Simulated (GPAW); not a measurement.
Solvation calculation, with input and output: AlH5S (part 1 of 2)

The run: solvation calculation of AlH5S. Method and program: SVWN5/real-space grid, RKS, scalar-relativistic datasets, continuum, electrostatics alone, water's cavity solvent toluene (GPAW 26.7.0).

The geometry comes from this level: GFN2-xTB. Figures and captions count atoms from 1; the log counts them from 0 in places.

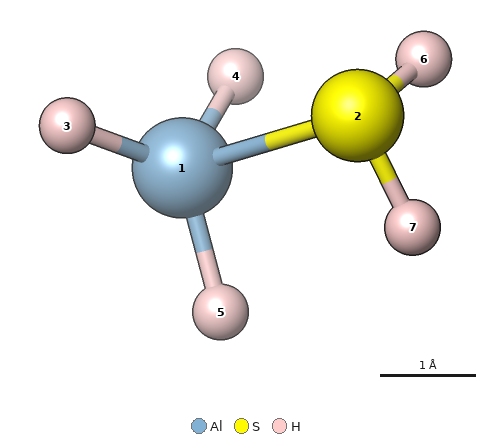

Figure 1. The input geometry (ball-and-stick view, seen at a tilt; atoms are numbered from 1 in the order of the input). Sticks mark near contacts. Bond lengths as drawn: Al–H 1.56 to 1.57 Å, Al–S 2.50 Å and H–S 1.33 Å.

**Input file (calc.py)**
```python
import numpy as np
from ase.io import read
from ase.units import Debye, kcal, mol
from gpaw import GPAW, setup_paths
from gpaw.atom.configurations import parameters
from gpaw.atom.generator import Generator
from gpaw.solvation import EffectivePotentialCavity, GradientSurface, LinearDielectric, Power12Potential, SolvationGPAW

# Structure
atoms = read('alh5s.xyz')
atoms.set_cell([13.0, 13.0, 13.0])
atoms.center()

# No datasets are shipped for this functional: make them
for symbol in ['Al', 'H', 'S']:
    Generator(symbol, xcname='LDA_X+LDA_C_VWN', scalarrel=True, nofiles=True, txt=None).run(**parameters[symbol])
setup_paths.insert(0, '.')

# DFT calculator
dft = GPAW(mode='fd',
           h=0.18,
           xc='LDA_X+LDA_C_VWN',
           maxiter=150,
           legacy_gpaw=True,
           txt='-')
atoms.calc = dft
e_gas = atoms.get_potential_energy()
mu_gas = np.linalg.norm(atoms.get_dipole_moment()) / Debye

# Dielectric constant of toluene; cavity of the water model, electrostatics alone
solvent = dict(cavity=EffectivePotentialCavity(effective_potential=Power12Potential(atomic_radii={'H': 1.09}, u0=0.18),
                                               temperature=298.15, surface_calculator=GradientSurface()),
               dielectric=LinearDielectric(epsinf=2.37),
               interactions=[])
dft = SolvationGPAW(mode='fd',
                    h=0.18,
                    xc='LDA_X+LDA_C_VWN',
                    maxiter=150,
                    txt='-',
                    **solvent)
atoms.calc = dft
e_sol = atoms.get_potential_energy()
mu_sol = np.linalg.norm(atoms.get_dipole_moment()) / Debye
dg = (e_sol - e_gas) / (kcal / mol)
print(f'Electrostatic solvation energy = {dg:.2f} kcal/mol')
print(f'Dipole {mu_gas:.3f} D in gas, {mu_sol:.3f} D in solution')
```

**File alh5s.xyz**
```
7

Al    -0.539250    -0.762430    -0.494580
S      0.936970     0.542340     1.046210
H     -0.328160    -2.179760     0.115750
H     -1.815890     0.070930    -0.112290
H      0.265760    -0.327820    -1.771690
H     -0.001690     1.473060     1.202130
H      1.482260     1.183670     0.014470
```

Command:
```bash
python3 calc.py
```

**The program's output**
```
___ ___ ___ _ _ _
 |   |   |_  | | | |
 | | | | | . | | | |
 |__ |  _|___|_____|  26.7.0
 |___|_|

units:  Angstrom and eV
cores:  1
OpenMP: False

Versions:
  Python: 3.12.14
  ASE:    3.29.0
  Numpy:  2.5.5
  Scipy:  1.18.1
  Libxc:  7.0.0

        _gpaw.cpython-312-aarch64-linux-gnu.so

Input parameters:
  h: 0.18
  maxiter: 150
  mode: fd
  xc: LDA_X+LDA_C_VWN

System changes: positions, numbers, cell, pbc, initial_charges, initial_magmoms

Initialize ...

species:
  Al:
    name:    Aluminium
    Z:       13.0
    valence: 3
    core:    10
    charge:  0.0  # [|e|]
    file:    Al.LDA_X+LDA_C_VWN
    compensation charges:
      type: gauss
      rc: 0.34  # [Å]
      lmax: 2
    cutoffs:
      filter: 1.91  # [Å]
      core: 2.36  # [Å]
    projectors
    | kind |    occ | energy [eV] | rcut [Å] |
    |------|--------|-------------|----------|
    |   3s |  2.000 |      -7.829 |    1.085 |
    |   3p |  1.000 |      -2.782 |    1.085 |
    |    s |        |      19.382 |    1.085 |
    |    p |        |      24.429 |    1.085 |
    |    d |        |       0.000 |    1.085 |

    Using partial waves for Al as LCAO basis

  S:
    name:    Sulfur
    Z:       16.0
    valence: 6
    core:    10
    charge:  0.0  # [|e|]
    file:    S.LDA_X+LDA_C_VWN
    compensation charges:
      type: gauss
      rc: 0.24  # [Å]
      lmax: 2
    cutoffs:
      filter: 1.77  # [Å]
      core: 1.66  # [Å]
    projectors
    | kind |    occ | energy [eV] | rcut [Å] |
    |------|--------|-------------|----------|
    |   3s |  2.000 |     -17.280 |    0.974 |
    |   3p |  4.000 |      -7.107 |    0.979 |
    |    s |        |       9.931 |    0.974 |
    |    p |        |      20.104 |    0.979 |
    |    d |        |       0.000 |    0.900 |

    Using partial waves for S as LCAO basis

  H:
    name:    Hydrogen
    Z:       1.0
    valence: 1
    core:    0
    charge:  0.0  # [|e|]
    file:    H.LDA_X+LDA_C_VWN
    compensation charges:
      type: gauss
      rc: 0.15  # [Å]
      lmax: 2
    cutoffs:
      filter: 0.85  # [Å]
      core: 0.53  # [Å]
    projectors
    | kind |    occ | energy [eV] | rcut [Å] |
    |------|--------|-------------|----------|
    |   1s |  1.000 |      -6.354 |    0.476 |
    |    s |        |      20.858 |    0.476 |
    |    p |        |       0.000 |    0.476 |

    Using partial waves for H as LCAO basis

Reference energy: -17463.917406  # eV

Spin-paired calculation

Convergence criteria:
 Maximum [total energy] change in last 3 cyles: 0.0005 eV / valence electron
 Maximum integral of absolute [dens]ity change: 0.0001 electrons / valence electron
 Maximum integral of absolute [eigenst]ate change: 4e-08 eV^2 / valence electron
 Maximum number of scf [iter]ations: 150
 (Square brackets indicate name in SCF output, whereas a 'c' in
 the SCF output indicates the quantity has converged.)

Symmetries present (total): 1

  ( 1  0  0)
  ( 0  1  0)
  ( 0  0  1)

1 k-point (Gamma)
1 k-point in the irreducible part of the Brillouin zone
       k-points in crystal coordinates                weights
   0:     0.00000000    0.00000000    0.00000000          1/1

Wave functions: Uniform real-space grid
  Kinetic energy operator: 6*3+1=19 point O(h^6) finite-difference Laplacian
  ScaLapack parameters: grid=1x1, blocksize=None
  Wavefunction extrapolation:
    Improved wavefunction reuse through dual PAW basis

Occupation numbers: # Zero width

Eigensolver
   Davidson(niter=2)

Densities:
  Coarse grid: 72*72*72 grid
  Fine grid: 144*144*144 grid
  Total Charge: 0.000000

Density mixing:
  Method: separate
  Backend: msr1
  Linear mixing parameter: 0.05
  old densities: 10
  Width of damping distribution: 1.1
  Damping of long wavelength oscillations: 1  # (no daming)

Hamiltonian:
  XC and Coulomb potentials evaluated on a 144*144*144 grid
  Using the LDA_X+LDA_C_VWN Exchange-Correlation functional
  Interpolation: tri-quintic (5. degree polynomial)
  Poisson solver: FastPoissonSolver using
    Stencil: 6*3+1=19 point O(h^6) finite-difference Laplacian
    FFT axes: []
    FST axes: [np.int64(0), np.int64(1), np.int64(2)]

Memory estimate:
  Process memory now: 417.96 MiB
  Calculator: 269.38 MiB
    Density: 135.72 MiB
      Arrays: 72.39 MiB
      Localized functions: 8.72 MiB
      Mixer: 54.61 MiB
    Hamiltonian: 48.02 MiB
      Arrays: 47.35 MiB
      XC: 0.00 MiB
      Poisson: 0.00 MiB
      vbar: 0.67 MiB
    Wavefunctions: 85.63 MiB
      Arrays psit_nG: 35.50 MiB
      Eigensolver: 49.16 MiB
      Projections: 0.01 MiB
      Projectors: 0.96 MiB

Total number of cores used: 1

Number of atoms: 7
Number of atomic orbitals: 13
Number of bands in calculation: 13
Number of valence electrons: 14
Bands to converge: occupied

... initialized

Initializing position-dependent things.

Density initialized from atomic densities
Creating initial wave functions:
  13 bands from LCAO basis set

         .-------------------------------.
        /|                               |
       / |                               |
      /  |                               |
     /   |                               |
    /    |                               |
   /     |                               |
  /      |                               |
 *       |                               |
 |       |             H                 |
 |       |              S                |
 |       |                H              |
 |       |       H                       |
 |       |         HAl                   |
 |       |            H                  |
 |       |                               |
 |       .-------------------------------.
 |      /                               /
 |     /                               /
 |    /                               /
 |   /                               /
 |  /                               /
 | /                               /
 |/                               /
 *-------------------------------*

Atomic positions and initial magnetic moments

Positions:
   0 Al     6.127565    6.090920    6.290200    ( 0.0000,  0.0000,  0.0000)
   1 S      7.603785    7.395690    7.830990    ( 0.0000,  0.0000,  0.0000)
   2 H      6.338655    4.673590    6.900530    ( 0.0000,  0.0000,  0.0000)
   3 H      4.850925    6.924280    6.672490    ( 0.0000,  0.0000,  0.0000)
   4 H      6.932575    6.525530    5.013090    ( 0.0000,  0.0000,  0.0000)
   5 H      6.665125    8.326410    7.986910    ( 0.0000,  0.0000,  0.0000)
   6 H      8.149075    8.037020    6.799250    ( 0.0000,  0.0000,  0.0000)

Unit cell:
           periodic     x           y           z      points  spacing
  1. axis:    no    13.000000    0.000000    0.000000    72     0.1806
  2. axis:    no     0.000000   13.000000    0.000000    72     0.1806
  3. axis:    no     0.000000    0.000000   13.000000    72     0.1806

  Lengths:  13.000000  13.000000  13.000000
  Angles:   90.000000  90.000000  90.000000

Effective grid spacing dv^(1/3) = 0.1806

iter:   1 00:00:03   -27.131526
iter:   2 00:00:04   -26.944287   +0.11  -0.60
iter:   3 00:00:05   -26.011898   +0.82  -0.62
iter:   4 00:00:06   -24.868585   +0.45  -0.83
iter:   5 00:00:07   -24.882508   +0.47  -1.30
iter:   6 00:00:08   -24.855119   -0.96  -1.64
iter:   7 00:00:10   -24.856699   -1.45  -2.07
iter:   8 00:00:11   -24.856133c  -2.00  -2.48
iter:   9 00:00:12   -24.856160c  -2.59  -2.81
iter:  10 00:00:13   -24.856066c  -3.00  -2.92
iter:  11 00:00:14   -24.856081c  -3.42  -3.64
iter:  12 00:00:16   -24.856077c  -3.95  -3.50
iter:  13 00:00:17   -24.856079c  -4.19  -4.12c
iter:  14 00:00:18   -24.856079c  -4.71  -3.97
iter:  15 00:00:19   -24.856079c  -4.98  -4.51c
iter:  16 00:00:20   -24.856079c  -5.37  -4.69c
iter:  17 00:00:22   -24.856080c  -5.68  -5.26c
iter:  18 00:00:23   -24.856080c  -6.02  -5.76c
iter:  19 00:00:24   -24.856080c  -6.45  -5.78c
iter:  20 00:00:25   -24.856080c  -6.75  -5.70c
iter:  21 00:00:26   -24.856080c  -7.10  -5.70c
iter:  22 00:00:28   -24.856080c  -7.34  -5.63c
iter:  23 00:00:29   -24.856080c  -7.67c -5.81c

Converged after 23 iterations.

Dipole moment: (0.338737, 0.526661, 0.296557) |e|*Ang

Energy contributions relative to reference atoms: (reference = -17463.917406)

Kinetic:        +34.606809
Potential:      -36.042985
External:        +0.000000
XC:             -23.511029
Entropy (-ST):   +0.000000
Local:           +0.091125
SIC:             +0.000000
--------------------------
Free energy:    -24.856080
Extrapolated:   -24.856080

 Band  Eigenvalues  Occupancy
    0    -20.21818    2.00000
    1    -12.40190    2.00000
    2    -10.81563    2.00000
    3    -10.09597    2.00000
    4     -7.79242    2.00000
    5     -6.68011    2.00000
    6     -6.64909    2.00000
    7     -1.82460    0.00000
    8     -1.58047    0.00000
    9     -0.76877    0.00000
   10      0.11184    0.00000
   11      0.30013    0.00000
   12      0.58910    0.00000

Fermi level: -4.23684

Gap: 4.824 eV
Transition (v -> c):
  (s=0, k=0, n=6, [0.00, 0.00, 0.00]) -> (s=0, k=0, n=7, [0.00, 0.00, 0.00])
No difference between direct/indirect transitions

  ___ ___ ___ _ _ _
 |   |   |_  | | | |
 | | | | | . | | | |
 |__ |  _|___|_____|  26.7.0
 |___|_|

units:  Angstrom and eV
cores:  1
OpenMP: False

Versions:
  Python: 3.12.14
  ASE:    3.29.0
  Numpy:  2.5.5
  Scipy:  1.18.1
  Libxc:  7.0.0

        _gpaw.cpython-312-aarch64-linux-gnu.so

Input parameters:
  h: 0.18
  maxiter: 150
  mode: fd
  xc: LDA_X+LDA_C_VWN

Implicit solvation parameters:
Cavity:  EffectivePotentialCavity
  Surface Calculator: GradientSurface with 3 nn
  Volume Calculator: None
  EffectivePotentialCavity
    Potential: Power12Potential
      u0: 0.18eV
      pbc_cutoff: 1e-06
      tiny: 1e-10
    temperature: 298.15K
Dielectric:
  Type: LinearDielectric
  Solvent dielectric constant: 2.37

Timing:                              incl.     excl.
```

The GPAW run behind this (7 atoms in its input) took 89 s of wall time on one thread of Arm Neoverse V2. The host was shared with other jobs, which can slow a run.
